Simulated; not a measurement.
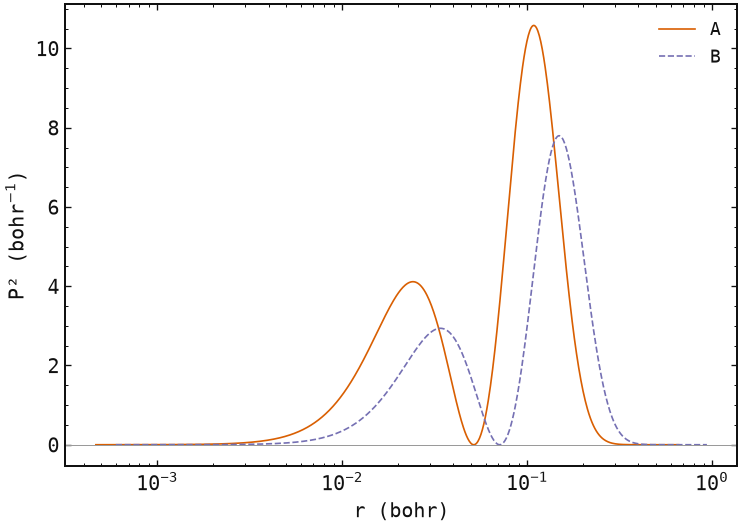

Two nuclei with the same 20 electrons, [Ar] 4s2, were computed: Hs⁸⁸⁺; Po⁶⁴⁺. The calculation used the in-house radial solver at this level: scalar-relativistic Kohn-Sham, SCAN, spin-polarised, spherical densities, finite nucleus.

The plot shows P² of the 3p down orbital in both runs (large components where relativistic).

**Assign A and B.**

A is Hs⁸⁸⁺ (⟨r⟩ = 0.116 bohr, eigenvalue −14.44 keV); B is Po⁶⁴⁺ (⟨r⟩ = 0.159 bohr, eigenvalue −7743 eV). The larger nuclear charge pulls the orbital in.

Of two timed runs behind this, the shorter took 0.5 s of wall time and the longer 1.4 s, on one thread (processor not recorded).
